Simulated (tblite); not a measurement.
# Molecular dynamics of C₂H₅GeO (charge −1) (part 1 of 2)

- system: C₂H₅GeO, charge −1
- method: GFN2-xTB, R-SCC, GB solvent (tblite 0.8.0)

The atoms were displaced at random from an optimised geometry.

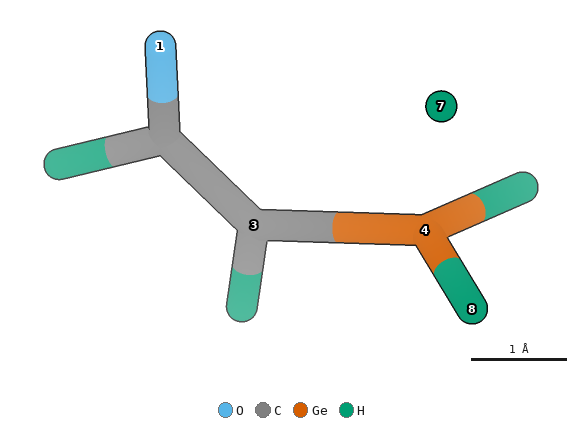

Figure 1. The structure as given in the input (stick view, seen at a tilt; atoms are numbered from 1 in the order of the input). Sticks mark near contacts. Bond lengths as drawn: C–C 1.32 Å, C–Ge 2.00 Å, C–H 1.07 to 1.25 Å, C–O 1.28 Å and Ge–H 1.21 to 1.53 Å.

Input file (run.py)
```python
"""GFN2-xTB molecular dynamics with ASE"""
import json
import numpy as np
from ase.io.zmatrix import parse_zmatrix
from tblite.ase import TBLite
from ase.units import Hartree
from ase.units import Debye
from ase import units
from ase.md.velocitydistribution import MaxwellBoltzmannDistribution, Stationary, ZeroRotation
from ase.md.bussi import Bussi

atoms = parse_zmatrix("""
O
C 1 1.275545
C 2 1.322084 1 131.41901
Ge 3 1.996533 2 125.57607 1 -3.98275
H 2 1.251263 1 113.20615 3 166.59226
H 3 1.068155 2 124.7778 5 4.10532
H 4 1.69199 3 109.99056 6 -176.3406
H 4 1.207874 7 95.95549 3 -137.36943
H 4 1.534984 8 109.56125 7 100.34192
""")
start = atoms.get_positions()

atoms.calc = TBLite(
    method="GFN2-xTB",
    charge=-1,
    solvation=("gb", 4.81, "p16"),
    verbosity=0,
)
MaxwellBoltzmannDistribution(atoms, temperature_K=150, rng=np.random.default_rng(845))
Stationary(atoms)
ZeroRotation(atoms)
dyn = Bussi(atoms, timestep=0.5 * units.fs, temperature_K=300, taut=100 * units.fs, rng=np.random.default_rng(845), trajectory="md.traj", logfile="-", loginterval=10)
dyn.run(400)
print(f"Potential energy: {atoms.get_potential_energy() / Hartree:.6f} Eh")
print(f"Dipole: {np.linalg.norm(atoms.get_dipole_moment()) / Debye:.4f} D")
for a, q in zip(atoms, atoms.get_charges()):
    print(f"{a.symbol}{a.index + 1} {q:+.4f}")
print("Final positions (angstrom):")
for a in atoms:
    print(f"{a.symbol:<2} {a.x:12.6f} {a.y:12.6f} {a.z:12.6f}")
json.dump(dict(energy=atoms.get_potential_energy(), forces=atoms.get_forces().tolist(), dipole=atoms.get_dipole_moment().tolist(), charges=atoms.get_charges().tolist(),
               symbols=atoms.get_chemical_symbols(), start=start.tolist(), final=atoms.positions.tolist()), open("results.json", "w"))
```

Launch command:
```bash
python run.py
```

Log
```
Time[ps]      Etot[eV]     Epot[eV]     Ekin[eV]    T[K]
0.0000        -352.9059    -353.0598       0.1538   132.2
0.0050        -353.0369    -354.4881       1.4512  1247.4
0.0100        -353.0426    -354.0295       0.9869   848.3
0.0150        -353.0713    -353.8493       0.7780   668.7
0.0200        -353.0451    -353.7323       0.6872   590.7
0.0250        -353.0376    -353.7664       0.7288   626.5
0.0300        -353.0048    -353.8500       0.8452   726.5
0.0350        -353.0834    -353.7594       0.6759   581.0
0.0400        -353.1123    -353.5219       0.4096   352.1
0.0450        -353.1263    -353.4868       0.3606   309.9
0.0500        -353.1213    -353.5369       0.4157   357.3
0.0550        -353.0954    -353.4324       0.3370   289.7
0.0600        -353.0923    -353.5346       0.4423   380.2
0.0650        -353.0790    -353.5686       0.4896   420.9
0.0700        -353.0274    -353.6139       0.5865   504.1
0.0750        -353.0566    -353.5423       0.4857   417.5
0.0800        -353.0623    -353.5888       0.5266   452.6
0.0850        -353.0374    -353.6662       0.6288   540.5
0.0900        -352.9779    -353.4923       0.5145   442.2
0.0950        -353.0109    -353.3618       0.3509   301.6
0.1000        -353.0306    -353.5301       0.4995   429.4
0.1050        -353.0992    -353.6427       0.5435   467.2
0.1100        -353.1538    -353.5588       0.4049   348.1
0.1150        -353.1833    -353.4948       0.3115   267.8
0.1200        -353.1702    -353.6673       0.4971   427.3
0.1250        -353.2222    -353.5428       0.3206   275.6
0.1300        -353.2056    -353.6661       0.4605   395.8
0.1350        -353.2302    -353.6111       0.3809   327.4
0.1400        -353.2026    -353.7061       0.5035   432.8
0.1450        -353.1937    -353.7347       0.5410   465.1
0.1500        -353.1734    -353.6104       0.4370   375.7
0.1550        -353.1618    -353.7726       0.6108   525.0
0.1600        -353.1165    -353.8357       0.7192   618.2
0.1650        -353.1468    -353.7941       0.6473   556.4
0.1700        -353.1344    -353.7290       0.5946   511.1
0.1750        -353.0951    -353.7530       0.6579   565.6
0.1800        -353.2310    -353.7564       0.5254   451.6
0.1850        -353.1593    -353.8351       0.6758   580.9
0.1900        -353.2059    -354.1709       0.9651   829.6
0.1950        -353.1729    -354.3458       1.1728  1008.2
0.2000        -353.2918    -354.4276       1.1358   976.3
Potential energy: -13.024974 Eh
Dipole: 10.1128 D
O1 -0.5297
C2 +0.1869
C3 -0.1986
Ge4 +0.1667
H5 -0.1408
H6 -0.0079
H7 -0.1034
H8 -0.1835
H9 -0.1898
Final positions (angstrom):
O      0.148907     0.327671     0.021405
C      1.336923     0.205719     0.232530
C      2.390700     1.075728    -0.154486
Ge     1.615796     2.802841    -0.142095
H      1.642479    -0.917219     0.625673
H      3.386161     0.902819     0.249798
H      0.126267     3.122088    -0.610562
H      1.686515     4.048432     0.930384
H      2.495068     3.785629    -1.026825
```

Trajectory as extended XYZ (Å, eV, eV/Å), 41 frames, from step=0 to step=400
```
9
Properties=species:S:1:pos:R:3:forces:R:3 step=0 time_fs=0.0 energy=-353.05977 temperature=132.2
O     0.0000    0.0000    0.0000    1.3407   0.0109  -0.3750
C     1.2755    0.0000    0.0000   -1.9848  -2.6045   1.3799
C     2.1502    0.9914    0.0000    0.8292   2.8545   0.0464
Ge    1.7038    2.9341   -0.1128   -4.0928 -11.7098 -10.0071
H     1.7686   -1.1187    0.2667   -0.4342   1.3992  -0.7045
H     3.2023    0.8757    0.1434    0.4194  -0.5350   0.0037
H     0.0287    3.1364   -0.2391    1.2521  -0.1229   0.0054
H     1.8789    3.8299    0.6784    2.5923  10.4649   9.4622
H     2.0751    3.4139   -1.5228    0.0780   0.2427   0.1889
9
Properties=species:S:1:pos:R:3:forces:R:3 step=10 time_fs=5.0 energy=-354.48812 temperature=1247.4
O     0.0095   -0.0169   -0.0027   -0.5627   0.2949  -0.2963
C     1.2581   -0.0084    0.0262   -0.3810   0.2161   0.8483
C     2.1435    1.0189   -0.0266    0.8687   1.6919   0.1676
Ge    1.7020    2.9252   -0.1187   -0.7672  -0.3887  -0.1555
H     1.7082   -0.9709    0.2477    0.6802  -0.9154  -0.2236
H     3.2120    0.8820    0.1403   -0.2628  -0.4381  -0.0513
H     0.1673    3.1720   -0.2245    0.2217   0.0828  -0.0437
H     1.9446    4.2842    1.1906    0.1617  -0.8492  -0.8255
H     2.1891    3.4525   -1.5551    0.0416   0.3058   0.5800
9
Properties=species:S:1:pos:R:3:forces:R:3 step=20 time_fs=10.0 energy=-354.02951 temperature=848.3
O     0.0132   -0.0297   -0.0095   -0.7003   0.1523   0.0190
C     1.2316   -0.0145    0.0686    1.6638   0.8076   0.1798
C     2.1518    1.0780   -0.0489   -0.3727  -0.7548   0.3917
Ge    1.6981    2.9136   -0.1265    1.4113  -0.8480  -0.6462
H     1.7860   -0.9950    0.1654   -0.2489   0.2671  -0.1572
H     3.1872    0.7950    0.1268   -0.0766   0.1779  -0.0668
H     0.3137    3.2353   -0.2201   -1.7370   0.5251  -0.0064
H     2.0698    4.6403    1.6057    0.0053  -0.4548  -0.3697
H     2.3090    3.5551   -1.4453    0.0552   0.1276   0.6558
9
Properties=species:S:1:pos:R:3:forces:R:3 step=30 time_fs=15.0 energy=-353.84928 temperature=668.7
O     0.0080   -0.0398   -0.0158    0.7090   0.1811   0.4709
C     1.2314   -0.0007    0.1115    1.0881   0.0742  -1.1713
C     2.1532    1.1228   -0.0633   -0.9927  -2.4034   0.6842
Ge    1.6968    2.9001   -0.1360   -0.9952   0.5865  -0.2201
H     1.8451   -1.0306    0.0717   -0.9806   1.3618   0.2937
H     3.1512    0.7443    0.0991    0.3760   0.5983  -0.0393
H     0.1860    3.3842   -0.2147    0.6691  -0.2423   0.0773
H     2.1960    4.8697    1.9130   -0.0222  -0.3297  -0.2053
H     2.4429    3.6930   -1.1975    0.1486   0.1737   0.1099
9
Properties=species:S:1:pos:R:3:forces:R:3 step=40 time_fs=20.0 energy=-353.73228 temperature=590.7
O     0.0113   -0.0464   -0.0153    0.7014   0.7355   0.6565
C     1.2489    0.0218    0.1332   -1.8117   2.2675  -1.4865
C     2.1374    1.1239   -0.0642   -0.0030  -1.3717   0.7238
Ge    1.6930    2.8883   -0.1464   -1.2064   1.4250  -0.2317
H     1.7496   -0.8657    0.0368    1.5662  -2.6662   0.3381
H     3.1834    0.8267    0.0600   -0.1444   0.4072  -0.0676
H     0.1669    3.4912   -0.1937    1.0380  -0.4491   0.0148
H     2.3188    5.0225    2.1742   -0.0198  -0.1882  -0.0592
H     2.6066    3.8663   -0.9052   -0.1203  -0.1600   0.1117
9
Properties=species:S:1:pos:R:3:forces:R:3 step=50 time_fs=25.0 energy=-353.76640 temperature=626.5
O     0.0255   -0.0428   -0.0054    0.3671   0.7829   0.4951
C     1.2447    0.0624    0.1247   -0.0347  -3.3962  -1.1239
C     2.1213    1.1000   -0.0517    0.9075   1.1079   0.2337
Ge    1.6857    2.8809   -0.1575    0.7116   1.0885  -0.2108
H     1.8366   -1.0044    0.1017   -0.6828   1.4764   0.4429
H     3.1985    0.9903    0.0085   -0.0044  -0.4647   0.0492
H     0.3563    3.5067   -0.1690   -0.7279   0.2627  -0.0310
H     2.4355    5.1281    2.4175   -0.0318  -0.1049   0.0032
H     2.7376    3.9940   -0.5903   -0.5046  -0.7525   0.1416
9
Properties=species:S:1:pos:R:3:forces:R:3 step=60 time_fs=30.0 energy=-353.85001 temperature=726.5
O     0.0426   -0.0276    0.0117   -1.6394   0.5240  -0.0601
C     1.2403    0.0483    0.0948    1.6598  -2.0393   0.1485
C     2.1216    1.0947   -0.0340    0.7338   1.7613  -0.1801
Ge    1.6803    2.8769   -0.1695    0.4823   0.6498   0.1603
H     1.8210   -0.9149    0.2628   -0.2360   0.1191   0.0247
H     3.2058    1.0584   -0.0332   -0.0147  -0.7479   0.1187
H     0.3933    3.5815   -0.1498   -0.7806   0.2370  -0.0471
H     2.5471    5.2085    2.6641   -0.0372  -0.0959  -0.0382
H     2.7649    3.9626   -0.2411   -0.1680  -0.4081  -0.1266
9
Properties=species:S:1:pos:R:3:forces:R:3 step=70 time_fs=35.0 energy=-353.75938 temperature=581.0
O     0.0399   -0.0049    0.0279   -0.3622   0.1541  -0.4047
C     1.2595    0.0023    0.0654    0.4527   0.9616   0.8929
C     2.1348    1.1187   -0.0198   -0.0932  -0.6564  -0.3245
Ge    1.6763    2.8751   -0.1808   -1.3949   1.1105   0.2339
H     1.7928   -0.8570    0.4577    0.2687  -0.9127  -0.1701
H     3.2113    0.9686   -0.0495   -0.0649  -0.1337   0.0517
H     0.2645    3.6976   -0.1440    0.8776  -0.7380  -0.1271
H     2.6481    5.2649    2.8971   -0.0273  -0.0781  -0.0578
H     2.7607    3.8480    0.0800    0.3436   0.2927  -0.0944
9
Properties=species:S:1:pos:R:3:forces:R:3 step=80 time_fs=40.0 energy=-353.52193 temperature=352.1
O     0.0332    0.0190    0.0379    1.9301  -0.3074  -0.4237
C     1.2857   -0.0275    0.0559   -0.9975   0.5475   1.9443
C     2.1474    1.1300   -0.0121   -0.1871  -2.4050  -0.2478
Ge    1.6688    2.8771   -0.1908   -0.0250   1.1917   0.6017
H     1.8088   -0.9665    0.5769   -0.7267   1.2171  -1.3001
H     3.2011    0.8515   -0.0521   -0.0119   0.4714   0.0198
H     0.3106    3.6576   -0.1664    0.4457  -0.4870  -0.1146
H     2.7387    5.3009    3.1085   -0.0314  -0.0571  -0.0607
H     2.8042    3.7758    0.3565   -0.3962  -0.1711  -0.4188
9
Properties=species:S:1:pos:R:3:forces:R:3 step=90 time_fs=45.0 energy=-353.48683 temperature=309.9
O     0.0504    0.0384    0.0414    0.5155  -0.1093  -0.3186
C     1.2923   -0.0398    0.0795   -1.8950   3.2338  -0.1422
C     2.1549    1.0994   -0.0098   -0.3845  -0.8676  -0.2829
Ge    1.6620    2.8821   -0.1985    2.4373  -1.1298   0.9353
H     1.7152   -0.9024    0.4517    1.2209  -2.1629   0.4873
H     3.2001    0.8329   -0.0484    0.3003   0.3474   0.0590
H     0.4086    3.5334   -0.2146   -1.7386   0.7461  -0.1047
H     2.8184    5.3220    3.2974   -0.0326  -0.0451  -0.0676
H     2.7691    3.6807    0.5274   -0.4232  -0.0126  -0.5655
9
Properties=species:S:1:pos:R:3:forces:R:3 step=100 time_fs=50.0 energy=-353.53693 temperature=357.3
O     0.0744    0.0558    0.0403   -1.8029   0.0217  -0.0520
C     1.2738   -0.0110    0.1090    1.6661  -1.6099  -0.0181
C     2.1577    1.0516   -0.0128    0.6512   1.1573  -0.1442
Ge    1.6609    2.8842   -0.2033   -0.6531  -1.6440   0.3315
H     1.7713   -1.0763    0.3310   -0.5085   1.4631  -0.1885
H     3.2418    0.8953   -0.0322   -0.3369  -0.0061   0.0401
H     0.2358    3.5142   -0.2863    0.4762  -0.1936  -0.0386
H     2.8905    5.3318    3.4696   -0.0244  -0.0508  -0.0833
H     2.6564    3.6002    0.5836    0.5324   0.8623   0.1531
9
Properties=species:S:1:pos:R:3:forces:R:3 step=110 time_fs=55.0 energy=-353.43238 temperature=289.7
O     0.0751    0.0744    0.0383   -1.6515   0.1173   0.2083
C     1.2798   -0.0026    0.1369    1.0093  -1.4364  -1.0653
C     2.1709    1.0241   -0.0191    0.3634   2.4425  -0.0516
Ge    1.6589    2.8810   -0.2069   -0.8334  -1.2107   0.7659
H     1.7630   -1.0287    0.1939   -0.2063   0.4272   0.4686
H     3.2411    0.9581   -0.0050    0.3322  -0.3901   0.0285
H     0.1154    3.4752   -0.3715    1.0863  -0.2719   0.0386
H     2.9598    5.3298    3.6298   -0.0187  -0.0470  -0.0828
H     2.6239    3.6907    0.6458   -0.0813   0.3691  -0.3103
9
Properties=species:S:1:pos:R:3:forces:R:3 step=120 time_fs=60.0 energy=-353.53458 temperature=380.2
O     0.0538    0.0951    0.0394    1.0088  -0.0572   0.4586
C     1.2999   -0.0116    0.1451   -1.5329   1.1063  -1.5783
C     2.1934    1.0415   -0.0264    0.4141   1.4603   0.1808
Ge    1.6542    2.8736   -0.2080    0.4938  -0.8271   1.2841
H     1.7514   -0.9762    0.1527    0.3686  -1.1162   0.5705
H     3.2795    0.9402    0.0301   -0.3059  -0.2336   0.0193
H     0.2279    3.3753   -0.4531    0.1220   0.0766  -0.0650
H     3.0267    5.3165    3.7752   -0.0220  -0.0365  -0.0753
H     2.5813    3.8740    0.6404   -0.5466  -0.3726  -0.7947
9
Properties=species:S:1:pos:R:3:forces:R:3 step=130 time_fs=65.0 energy=-353.56863 temperature=420.9
O     0.0456    0.1148    0.0469    2.1047  -0.3177   0.3225
C     1.2953   -0.0048    0.1237   -0.5787  -0.1131  -0.9342
C     2.2215    1.0861   -0.0302   -0.7443  -0.6710   0.3534
Ge    1.6515    2.8632   -0.2049    1.4003  -1.0985   1.0496
H     1.7914   -1.0960    0.2344   -0.8937   1.8942   0.0212
H     3.2752    0.8704    0.0703    0.0622   0.1161   0.0259
H     0.3341    3.3002   -0.5616   -1.3719   0.3573  -0.4198
H     3.0883    5.2943    3.9028   -0.0281  -0.0320  -0.0727
H     2.4285    3.9858    0.4631    0.0495  -0.1352  -0.3459
9
Properties=species:S:1:pos:R:3:forces:R:3 step=140 time_fs=70.0 energy=-353.61388 temperature=504.1
O     0.0643    0.1311    0.0587   -0.5663   0.2305  -0.2669
C     1.2791    0.0077    0.0833    0.1758   3.6081  -0.2763
C     2.2370    1.1197   -0.0275   -0.8168  -1.6995   0.1300
Ge    1.6518    2.8492   -0.1989   -1.2961  -0.4546  -0.3641
H     1.6830   -0.9031    0.3389    1.2341  -2.2872   0.3805
H     3.2713    0.8271    0.1165   -0.0076   0.4128   0.0015
H     0.2157    3.2787   -0.7394    0.6762  -0.4126   0.2963
H     3.1440    5.2640    4.0142   -0.0280  -0.0338  -0.0688
H     2.2923    4.0924    0.2063    0.6287   0.6365   0.1679
9
Properties=species:S:1:pos:R:3:forces:R:3 step=150 time_fs=75.0 energy=-353.54226 temperature=417.5
O     0.0766    0.1500    0.0669   -1.6157   0.4052  -0.6316
C     1.2739    0.0659    0.0434    2.1663  -0.9155   2.0185
C     2.2376    1.1218   -0.0225   -0.0141  -1.1802  -0.1825
Ge    1.6489    2.8344   -0.1937   -0.9975   1.5845  -0.5752
H     1.7282   -0.9504    0.4591   -0.2357   1.1178  -1.0754
H     3.2712    0.8697    0.1642    0.0393   0.1851   0.0444
H     0.2117    3.1788   -0.8596    0.7157  -0.3366   0.4692
H     3.1928    5.2259    4.1088   -0.0294  -0.0372  -0.0613
H     2.2727    4.2836   -0.0263   -0.0288  -0.8232  -0.0061
9
Properties=species:S:1:pos:R:3:forces:R:3 step=160 time_fs=80.0 energy=-353.58883 temperature=452.6
O     0.0687    0.1747    0.0660    0.3310   0.4388  -0.5915
C     1.3012    0.1132    0.0388   -0.9991  -2.0966   1.7757
C     2.2392    1.1041   -0.0207    1.4296   1.3295  -0.2304
Ge    1.6429    2.8243   -0.1904    0.2490   1.5316  -0.3200
H     1.7645   -0.8594    0.3762   -0.1726   0.0146  -0.6615
H     3.2794    0.9518    0.2218    0.0213  -0.2710   0.0482
H     0.3487    3.0065   -0.8820   -0.7474   0.0612  -0.1427
H     3.2339    5.1794    4.1877   -0.0321  -0.0383  -0.0564
H     2.2601    4.3070   -0.2501   -0.0798  -0.9698   0.1786
9
Properties=species:S:1:pos:R:3:forces:R:3 step=170 time_fs=85.0 energy=-353.66619 temperature=540.5
O     0.0641    0.2065    0.0566    1.4552   0.3083  -0.1009
C     1.3107    0.1291    0.0670   -1.7451  -1.2395   0.2362
C     2.2665    1.1090   -0.0226    1.0942   1.5651   0.2550
Ge    1.6371    2.8189   -0.1881   -0.6255  -0.0541  -0.3371
H     1.7969   -0.8383    0.1475   -0.1376  -0.9419   0.0185
H     3.2929    0.9767    0.2898   -0.0455  -0.3811  -0.0356
H     0.3429    2.8354   -0.9251   -0.4939   0.1658  -0.0019
H     3.2683    5.1225    4.2546   -0.0330  -0.0352  -0.0600
H     2.2406    4.1298   -0.4419    0.5313   0.6125   0.0259
9
Properties=species:S:1:pos:R:3:forces:R:3 step=180 time_fs=90.0 energy=-353.49232 temperature=442.2
O     0.0791    0.2440    0.0452    0.5785   0.0885   0.3522
C     1.2908    0.1207    0.0989    1.5426  -1.4586  -1.3985
C     2.3143    1.1405   -0.0195   -0.6901  -1.2302   0.7832
Ge    1.6291    2.8136   -0.1869   -1.3859   0.2594  -0.8195
H     1.7924   -0.9951   -0.0609   -1.0022   1.7515   0.6385
H     3.3014    0.9183    0.3545    0.0361  -0.0336  -0.0697
H     0.2277    2.7051   -0.9656    0.7633   0.3846   0.5881
H     3.2957    5.0552    4.3090   -0.0344  -0.0322  -0.0596
H     2.3312    4.0525   -0.6356    0.1920   0.2705  -0.0149
9
Properties=species:S:1:pos:R:3:forces:R:3 step=190 time_fs=95.0 energy=-353.36179 temperature=301.6
O     0.1015    0.2842    0.0386   -1.0921   0.6095   0.5389
C     1.2957    0.0891    0.1065    1.2416   3.0926  -1.1669
C     2.3515    1.1517   -0.0014   -1.1862  -2.0617   0.9069
Ge    1.6170    2.8090   -0.1882    0.2242   0.8644  -0.7940
H     1.6091   -0.8610   -0.1430    1.2862  -2.4611   0.0859
H     3.3131    0.8524    0.4002   -0.0391   0.3008  -0.1717
H     0.2579    2.6606   -0.8864    0.2073   0.4241   0.1789
H     3.3151    4.9797    4.3500   -0.0374  -0.0287  -0.0526
H     2.4648    4.0411   -0.8246   -0.6045  -0.7399   0.4745
```

Run time: the tblite run behind this (9 atoms in its input) took 1.2 s of wall time on one thread of Intel Xeon 6975P-C (Granite Rapids). The host was shared with other jobs.
